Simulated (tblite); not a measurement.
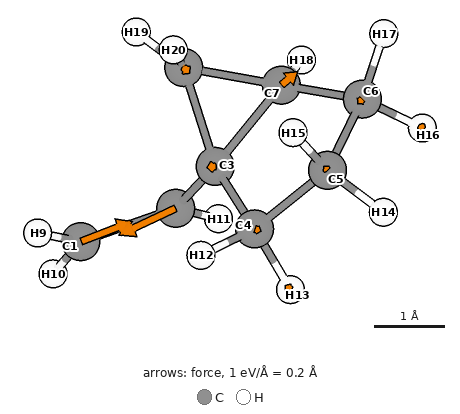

Starting geometry of C8H12 (charge +1, multiplicity 2) with the computed forces as orange arrows. A ball-and-stick model, seen from a free direction.

All numbers below come from GFN2-xTB geometry optimisation, gas phase in tblite. 

### Is this structure relaxed? If not, where do the atoms go?

It isn't relaxed: the largest force vector, on a C atom, is 4.63 eV/Å. The final displacements have little in common with the starting forces (cosine between the two patterns 0.20). The largest move after the best rigid fit is that of an H atom, 2.42 Å. Largest moves by element: H 2.42 Å, C 0.95 Å. Near-neighbour distances that change, for instance: C–C 1.506 → 1.638 Å, C–C 1.441 → 1.349 Å, C–C 1.502 → 1.461 Å, C–C 1.508 → 1.489 Å. Among the angles between lasting bonds that change: C–C–C 59.7° → 66.6°, C–C–H 120.5° → 115.4°, C–C–C 120.8° → 125.9°. Among other motions, torsion angles change about C–C by about 100°. The energy falls by 82.9 kJ/mol in 100 geometry steps.

Timing: the GFN2-xTB geometry optimisation behind this (20 atoms in its input) needed 0.74 s of wall time on one thread of Arm Neoverse V1, with a peak memory of 0.18 GiB. The host was shared, so the time is rough.
